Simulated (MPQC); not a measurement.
# One shape, several levels: CH3NaO (SMILES C[O][Na])

Wanted: a comparison of 6 runs (HF/STO-3G, HF/3-21G, HF/def2-SVP, HF/def2-TZVP, PBE0/def2-SVP, MP2/6-31+G*) of CH3NaO. 

The results are computed with MPQC 2.3.1.

1 further run of the same task is left out (it didn't finish).

## 1. Starting point

CH3NaO: 6 atoms, total charge 0, spin state singlet. SMILES: `C[O][Na]`. Geometry: a GFN2-xTB relaxation, a rough one for these elements and not checked as a minimum.

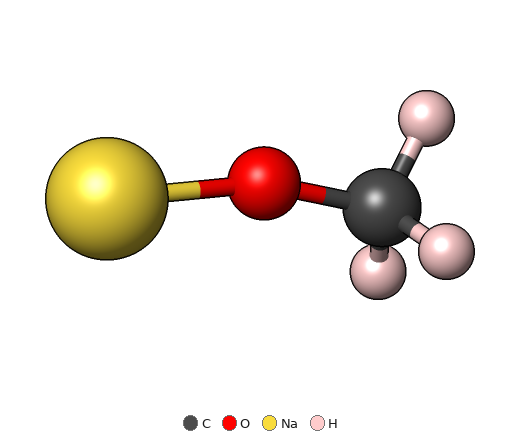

Viewed from a chosen angle; carbon dark grey, oxygen red, sodium yellow, hydrogen pink.

## 2. Energy and forces at HF/STO-3G (run 1)

Input file input.in:

```
molecule<Molecule>: (
   symmetry = c1
   unit = angstrom
   { atoms geometry } = {
      C  [ 0.513210    -0.185050     0.073120 ]
      O  [ -0.682490     0.442230    -0.162750 ]
      Na [ -2.446800     0.829870    -0.328980 ]
      H  [ 0.623850    -1.112320    -0.513920 ]
      H  [ 1.348400     0.479110    -0.202810 ]
      H  [ 0.643830    -0.453830     1.135340 ]
   }
)
basis<GaussianBasisSet>: (
   name = "STO-3G"
   molecule = $:molecule
   basisdir = "."
   puream = yes
)
mpqc: (
   checkpoint = no
   savestate = no
   restart = no
   do_energy = yes
   do_gradient = yes
   optimize = no
   mole<CLHF>: (
      molecule = $:molecule
      basis = $:basis
      total_charge = 0
      memory = 1000000000
      print_evals = yes
      print_npa = yes
      maxiter = 120
      value_accuracy = 1e-08
      guess_wavefunction<CLHF>: (
         molecule = $:molecule
         total_charge = 0
         memory = 1000000000
         value_accuracy = 1e-3
         basis<GaussianBasisSet>: (
            name = "STO-2G"
            molecule = $:molecule
         )
      )
   )
)
```

The basis set STO-3G is read from a file made from the Basis Set Exchange's data (not shown).

Started as:

```sh
mpqc input.in > input.out
```

Log:

```text
MPQC: Massively Parallel Quantum Chemistry
[...]
      CLSCF::init: total charge = 0
[...]
      nbasis = 22
[...]
      iter     1 energy = -264.0892988987 delta = 4.07861e-01
[...]
  LUMO is    15   A =   0.431362
  total scf energy = -272.7957775911
[...]
Value of the MolecularEnergy: -272.7957775911
  Gradient of the MolecularEnergy:
      1    0.0235730575
      2   -0.0102588056
      3    0.0040231932
      4    0.0193662605
      5   -0.0152529807
      6    0.0053119058
      7   -0.0069236883
      8    0.0054898222
      9   -0.0020140421
     10   -0.0113402160
     11    0.0064756691
     12   -0.0022096200
[...]
      symmetry = c1
[...]
```

Run time: 0.26 s. Hardware: 1 thread of Arm Neoverse V1, shared host.

## 3. Energy and forces at HF/3-21G (run 2)

Input file run.in:

```
molecule<Molecule>: (
  symmetry = c1
  unit = bohr
  { atoms geometry } = {
    C  [ 0.96982634    -0.34969382     0.13817677 ]
    O  [ -1.28971918     0.83569358    -0.30755293 ]
    Na [ -4.62378188     1.56822702    -0.62168210 ]
    H  [ 1.17890564    -2.10198016    -0.97116805 ]
    H  [ 2.54810671     0.90538668    -0.38325536 ]
    H  [ 1.21666237    -0.85761441     2.14548166 ]
  }
)
basis<GaussianBasisSet>: (
  name = "3-21G"
  molecule = $:molecule
  basisdir = "."
  puream = yes
)
mpqc: (
  checkpoint = no
  savestate = no
  restart = no
  do_energy = yes
  do_gradient = yes
  optimize = no
  mole<CLHF>: (
    molecule = $:molecule
    basis = $:basis
    total_charge = 0
    memory = 1000000000
    print_evals = yes
    print_npa = yes
    maxiter = 120
    value_accuracy = 1e-08
    guess_wavefunction<CLHF>: (
      molecule = $:molecule
      total_charge = 0
      memory = 1000000000
      value_accuracy = 1e-3
      basis<GaussianBasisSet>: (
        name = "MINI (Huzinaga)"
        molecule = $:molecule
      )
    )
  )
)
```

The basis set 3-21G is read from a file made from the Basis Set Exchange's data (not shown).

Started as:

```sh
mpqc -o run.out run.in
```

Log:

```text
MPQC: Massively Parallel Quantum Chemistry
[...]
      CLSCF::init: total charge = 0
[...]
      nbasis = 19
[...]
      iter     1 energy = -274.0306100722 delta = 4.96639e-01
[...]
  LUMO is    15   A =  -0.000160
  total scf energy = -274.6817818298
[...]
Value of the MolecularEnergy: -274.6817818298
  Gradient of the MolecularEnergy:
      1   -0.0087061144
      2   -0.0055039169
      3    0.0018689306
      4   -0.0047675294
      5    0.0042267498
      6   -0.0017884073
      7    0.0282917389
      8   -0.0086625304
      9    0.0034938927
     10   -0.0051315546
     11   -0.0014228002
     12   -0.0039844902
[...]
      symmetry = c1
[...]
```

It took 1.3 s on 1 thread of Arm Neoverse V1, shared host.

Runs 3 to 5 aren't shown in full; the table further down has their settings and results.

## 4. Energy and gradient at MP2/6-31+G(d) (spherical functions) (run 6)

Input file job.in:

```
% CH3NaO
molecule<Molecule>: (
  symmetry = c1
  unit = angstrom
  { atoms geometry } = {
    C  [ 0.513210    -0.185050     0.073120 ]
    O  [ -0.682490     0.442230    -0.162750 ]
    Na [ -2.446800     0.829870    -0.328980 ]
    H  [ 0.623850    -1.112320    -0.513920 ]
    H  [ 1.348400     0.479110    -0.202810 ]
    H  [ 0.643830    -0.453830     1.135340 ]
  }
)
basis<GaussianBasisSet>: (
  name = "6-31+G*"
  molecule = $:molecule
  basisdir = "."
  puream = yes
)
mpqc: (
  checkpoint = no
  savestate = no
  restart = no
  do_energy = yes
  do_gradient = yes
  optimize = no
  mole<MBPT2>: (
    molecule = $:molecule
    basis = $:basis
    memory = 1000000000
    method = mp
    nfzc = 3
    reference<CLHF>: (
      molecule = $:molecule
      basis = $:basis
      total_charge = 0
      memory = 1000000000
      print_evals = yes
      maxiter = 120
      value_accuracy = 1e-08
      guess_wavefunction<CLHF>: (
        molecule = $:molecule
        total_charge = 0
        memory = 1000000000
        value_accuracy = 1e-3
        basis<GaussianBasisSet>: (
          name = "MINI (Huzinaga)"
          molecule = $:molecule
        )
      )
    )
  )
)
```

The basis set 6-31+G* is read from a file made from the Basis Set Exchange's data (not shown).

Started as:

```sh
mpqc job.in > job.out
```

Log:

```text
MPQC: Massively Parallel Quantum Chemistry
[...]
      CLSCF::init: total charge = 0
[...]
      nbasis = 19
[...]
      iter     1 energy = -274.0306100409 delta = 4.96639e-01
[...]
  LUMO is    15   A =  -0.010170
  total scf energy = -276.3053279280
[...]
  MP2 correlation energy [au]:         -0.333559613432
  MP2 energy [au]:                   -276.638887541400
[...]
Value of the MolecularEnergy: -276.6388875414
  Gradient of the MolecularEnergy:
      1   -0.0122249868
      2   -0.0023137491
      3    0.0006703872
      4   -0.0245527604
      5    0.0095758221
      6   -0.0039592093
      7    0.0462772020
      8   -0.0131896363
      9    0.0053806683
     10   -0.0018042556
     11    0.0024360495
     12    0.0004475492
[...]
        symmetry = c1
[...]
```

It took 26 s on 1 thread of Arm Neoverse V1, shared host; peak memory 0.49 GiB.

## 5. All runs side by side

```
run                              level   starting guess  integration grid  energy (Eh)  HOMO energy (eV)  LUMO energy (eV)  HOMO–LUMO gap (eV)  wall time
  1                          HF/STO-3G           STO-2G                 –  -272.795778             -2.99             11.74               14.73     0.26 s
  2                           HF/3-21G  MINI (Huzinaga)                 –  -274.681782             -7.87              0.00                7.86      1.3 s
  3                        HF/def2-SVP           STO-2G                 –  -276.168070             -8.42              0.08                8.50      4.5 s
  4                       HF/def2-TZVP            3-21G                 –  -276.361998             -8.59             -0.11                8.48       40 s
  5                      PBE0/def2-SVP  MINI (Huzinaga)             xfine  -277.036536             -4.64             -1.21                3.42       46 s
  6  MP2/6-31+G* (spherical functions)  MINI (Huzinaga)                 –  -276.638888             -8.55             -0.28                8.28       26 s
```

## 6. Outcome

| quantity | value |
| --- | --- |
| run 6: total energy | -276.63889 Eh |
| run 6: HOMO energy (Hartree–Fock orbitals) | -8.55 eV |
| run 6: LUMO energy (Hartree–Fock orbitals) | -0.28 eV |
| run 6: HOMO–LUMO gap (Hartree–Fock orbitals) | 8.28 eV |
| run 6: correlation energy (3 core orbitals frozen) | -333.6 mEh |
| run 6: largest force on an atom | 2.490 eV/Å |

Over runs 1, 2, 3, 4, 5 the HOMO–LUMO gap runs from 3.42 eV (PBE0/def2-SVP) to 14.73 eV (HF/STO-3G). The two ends differ in method and basis. In run 1 the basis is minimal, so the values are rough. All runs together took 2 min, the longest 46 s.
